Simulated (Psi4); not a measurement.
# C2H4Cl2N2 (SMILES N=CCl.N=CCl), run twice

Aim: the interaction energy of C2H4Cl2N2 at SAPT0/6-31+G* (density fitting, density fitting for correlation, Cartesian functions, fragments set).

The results are computed with Psi4 1.11.

5 further runs of the same task are left out: 5 set aside as unsound or not needed.

## (1) The system as given

The species is C2H4Cl2N2 (10 atoms), meant as a singlet with charge 0. As SMILES, `N=CCl.N=CCl`. Geometry: relaxed at GFN2-xTB.

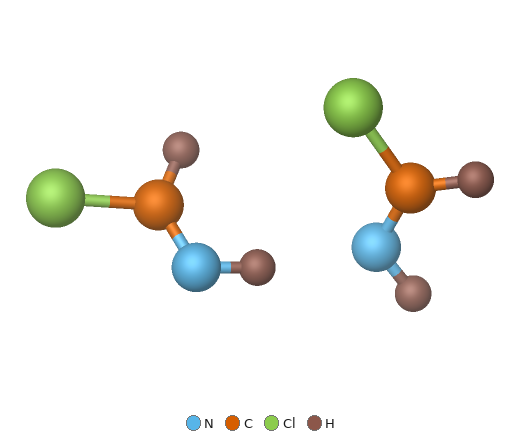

Viewed from a chosen angle; nitrogen blue, carbon orange, chlorine green, hydrogen brown.

## (2) The input as first written

The input, calc.py:

```python
import psi4

psi4.set_memory('1600 MB')
psi4.set_num_threads(1)
psi4.core.set_output_file('c2h4cl2n2.out', False)

mol = psi4.geometry("""
0 1
N     -1.375660     0.645680    -0.508890
C     -1.822010     0.695300     0.656740
Cl    -0.932760    -0.016510     1.925700
H     -1.940450     1.089220    -1.225800
H     -2.750710     1.154430     1.004250
--
0 1
N      1.569430     0.120730    -0.816060
C      1.889480    -0.941800    -0.256710
Cl     3.544770    -1.386990    -0.167020
H      0.569680     0.329620    -0.831320
H      1.248230    -1.689680     0.219110
units angstrom
symmetry c1
no_reorient
no_com
""")

options = {'basis': '6-31+G*', 'scf_type': 'df', 'freeze_core': 'true', 'maxiter': 5}
psi4.set_options(options)

e_tot, wfn = psi4.energy('sapt0', return_wfn=True)
print(f'sapt0 energy: {e_tot:.10f} Eh')
for k, v in sorted(psi4.core.scalar_variables().items()):
    print(f'{k:45s} {v:18.10f}')
```

Command:

```sh
$ python calc.py
```

c2h4cl2n2.out:

```text
=> Loading Basis Set <=

    Name: 6-31+G*
    Role: ORBITAL
    Keyword: BASIS

   => Loading Basis Set <=

    Name: 6-31+G*
    Role: ORBITAL
    Keyword: BASIS

  //>>>>>>>>>>>>>>>>>>>>>>>>>>>>>>>>>>>//
  //              Dimer HF             //
  //<<<<<<<<<<<<<<<<<<<<<<<<<<<<<<<<<<<//

   => Loading Basis Set <=

    Name: 6-31+G*
    Role: ORBITAL
    Keyword: BASIS

         ---------------------------------------------------------
                                   SCF
                              RHF Reference
                        1 Threads,   1525 MiB Core
         ---------------------------------------------------------

  ==> Geometry <==

    Molecular point group: c1
    Full point group: C1

    Geometry (in Angstrom), charge = 0, multiplicity = 1:

       Center              X                  Y                   Z               Mass
    ------------   -----------------  -----------------  -----------------  -----------------
         N           -1.375660000000     0.645680000000    -0.508890000000    14.003074004430
         C           -1.822010000000     0.695300000000     0.656740000000    12.000000000000
         CL          -0.932760000000    -0.016510000000     1.925700000000    34.968852682000
         H           -1.940450000000     1.089220000000    -1.225800000000     1.007825032230
         H           -2.750710000000     1.154430000000     1.004250000000     1.007825032230
         N            1.569430000000     0.120730000000    -0.816060000000    14.003074004430
         C            1.889480000000    -0.941800000000    -0.256710000000    12.000000000000
         CL           3.544770000000    -1.386990000000    -0.167020000000    34.968852682000
         H            0.569680000000     0.329620000000    -0.831320000000     1.007825032230
         H            1.248230000000    -1.689680000000     0.219110000000     1.007825032230

  Running in c1 symmetry.

  Rotational constants: A =      0.11607  B =      0.02292  C =      0.01939 [cm^-1]
  Rotational constants: A =   3479.76022  B =    687.25506  C =    581.36171 [MHz]
  Nuclear repulsion =  305.670806254009904

  Charge       = 0
  Multiplicity = 1
  Electrons    = 64
  Nalpha       = 32
  Nbeta        = 32

  ==> Algorithm <==

  SCF Algorithm Type is DF.
  DIIS enabled.
  MOM disabled.
  Fractional occupation disabled.
  Guess Type is SAD.
  Energy threshold   = 1.00e-08
  Density threshold  = 1.00e-08
  Integral threshold = 1.00e-12

  ==> Primary Basis <==

  Basis Set: 6-31+G*
    Blend: 6-31+G*
    Number of shells: 60
    Number of basis functions: 130
    Number of Cartesian functions: 130
    Spherical Harmonics?: false
    Max angular momentum: 2

   => Loading Basis Set <=

    Name: (6-31+G* AUX)
    Role: JKFIT
    Keyword: DF_BASIS_SCF

  ==> Integral Setup <==

  DFHelper Memory: AOs need 0.103 GiB; user supplied 1.118 GiB.
  SCF_SUBTYPE=INCORE selected. In-core MEM_DF algorithm will be used.
  Using in-core AOs.

  ==> MemDFJK: Density-Fitted J/K Matrices <==

    J tasked:                   Yes
    K tasked:                   Yes
    wK tasked:                   No
    Memory [MiB]:              1144
    Algorithm:                 Core
    Schwarz Cutoff:           1E-12
    Mask sparsity (%):       7.0296
    Fitting Condition:        1E-10

   => Auxiliary Basis Set <=

  Basis Set: (6-31+G* AUX)
    Blend: HEAVY-AUG-CC-PVDZ-JKFIT
    Number of shells: 228
    Number of basis functions: 804
    Number of Cartesian functions: 804
    Spherical Harmonics?: false
    Max angular momentum: 3

  Minimum eigenvalue in the overlap matrix is 3.9239323057E-04.
  Reciprocal condition number of the overlap matrix is 4.2812624255E-05.
    Using symmetric orthogonalization.

  ==> Pre-Iterations <==

  SCF Guess: Superposition of Atomic Densities via on-the-fly atomic UHF (no occupation information).

   -------------------------
    Irrep   Nso     Nmo
   -------------------------
     A        130     130
   -------------------------
    Total     130     130
   -------------------------

  ==> Iterations <==

                           Total Energy        Delta E     RMS |[F,P]|

   @DF-RHF iter SAD: -1104.97536107717406   -1.10498e+03   0.00000e+00
   @DF-RHF iter   1: -1105.69138340076711   -7.16022e-01   4.58100e-03 ADIIS/DIIS
   @DF-RHF iter   2: -1105.79675260430008   -1.05369e-01   3.29343e-03 ADIIS/DIIS
   @DF-RHF iter   3: -1105.87352367607991   -7.67711e-02   3.93267e-04 ADIIS/DIIS
   @DF-RHF iter   4: -1105.87681416976443   -3.29049e-03   1.62022e-04 ADIIS/DIIS
   @DF-RHF iter   5: -1105.87730380015500   -4.89630e-04   6.01699e-05 DIIS

PsiException: Could not converge SCF iterations in 5 iterations.

  Failed to converge.
```

The script printed:

```text
psi4.driver.p4util.exceptions.SCFConvergenceError: Could not converge SCF iterations in 5 iterations.
```

It took 4.5 s on 1 thread of AMD EPYC 7R43 (Zen 3), shared host; peak memory 0.31 GiB.

## (3) Diagnosis

No converged result was reached.

The log says `psi4.driver.p4util.exceptions.SCFConvergenceError: Could not converge SCF iterations in 5 iterations.`. What is wrong: the iteration cap is too low for convergence. To mend it: iteration cap at its default in place of 5.

## (4) Try two

The input, c2h4cl2n2.py:

```python
import psi4

psi4.set_memory(1600000000)
psi4.set_num_threads(1)
psi4.set_output_file('run.log', False)

molecule = psi4.geometry("""
0 1
N     -1.375660     0.645680    -0.508890
C     -1.822010     0.695300     0.656740
Cl    -0.932760    -0.016510     1.925700
H     -1.940450     1.089220    -1.225800
H     -2.750710     1.154430     1.004250
--
0 1
N      1.569430     0.120730    -0.816060
C      1.889480    -0.941800    -0.256710
Cl     3.544770    -1.386990    -0.167020
H      0.569680     0.329620    -0.831320
H      1.248230    -1.689680     0.219110
symmetry c1
no_reorient
no_com
""")

psi4.set_options({
    'basis': '6-31+G*',
    'scf_type': 'df',
    'freeze_core': 'true',
})

E = psi4.energy('sapt0')
print('E =', round(E, 9))
```

Command:

```sh
$ python c2h4cl2n2.py
```

run.log:

```text
[...]
  Running in c1 symmetry.
[...]
  Nuclear repulsion =  305.670806254009904
[...]
  Multiplicity = 1
[...]
  Nalpha       = 32
  Nbeta        = 32
[...]
    Number of basis functions: 130
[...]
   @DF-RHF iter   1: -1105.69138340076711   -7.16022e-01   4.58100e-03 ADIIS/DIIS
[...]
   @DF-RHF iter  12:  -552.93758179916790   -2.61480e-12   2.60674e-09 DIIS
[...]
    Orbital Energies [Eh]
    ---------------------
    Doubly Occupied:
       1A   -104.838720     2A    -15.594542     3A    -11.362261
       4A    -10.573142     5A     -8.042534     6A     -8.039076
       7A     -8.038917     8A     -1.270391     9A     -1.125765
      10A     -0.830515    11A     -0.740562    12A     -0.613909
      13A     -0.547176    14A     -0.468262    15A     -0.452599
      16A     -0.430045
[...]
  @DF-RHF Final Energy:  -552.93758179916790
   => Energetics <=
    Nuclear Repulsion Energy =             90.4119200849063560
    One-Electron Energy =                -940.7621699967039604
    Two-Electron Energy =                 297.4126681126297171
    Total Energy =                       -552.9375817991679014
[...]
 Multipole Moments:
 ------------------------------------------------------------------------------------
     Multipole            Electronic (a.u.)      Nuclear  (a.u.)        Total (a.u.)
 ------------------------------------------------------------------------------------
 L = 1.  Multiply by 2.5417464519 to convert [e a0] to [Debye]
 Dipole X            :       -160.5261883          159.4964566           -1.0297317
 Dipole Y            :         55.7598605          -56.2091099           -0.4492494
 Dipole Z            :         20.5770236          -20.2280631            0.3489605
 Magnitude           :                                                    1.1764123
[...]
    Electrostatics                -16.60027472 [mEh]     -10.41682966 [kcal/mol]     -43.58401528 [kJ/mol]
[...]
    Exchange                       19.51716523 [mEh]      12.24720609 [kcal/mol]      51.24231026 [kJ/mol]
[...]
    Induction                      -5.02414027 [mEh]      -3.15269562 [kcal/mol]     -13.19087846 [kJ/mol]
[...]
    Dispersion                     -4.68646629 [mEh]      -2.94080200 [kcal/mol]     -12.30431556 [kJ/mol]
[...]
  Total HF                         -2.10724976 [mEh]      -1.32231919 [kcal/mol]      -5.53258348 [kJ/mol]
  Total SAPT0                      -6.79371605 [mEh]      -4.26312119 [kcal/mol]     -17.83689904 [kJ/mol]
[...]
Warning! sapt0 does not have an associated derived wavefunction. The returned wavefunction is the dimer SCF wavefunction.
[...]
```

The script printed:

```text
E = -0.006793716
```

Wall time 17 s (1 thread of AMD EPYC 7R43 (Zen 3), shared host); peak memory 0.36 GiB.

## (5) Outcome

At SAPT0/6-31+G* (density fitting, density fitting for correlation, Cartesian functions, fragments set):

| quantity | value |
| --- | --- |
| interaction energy | -17.84 kJ/mol |
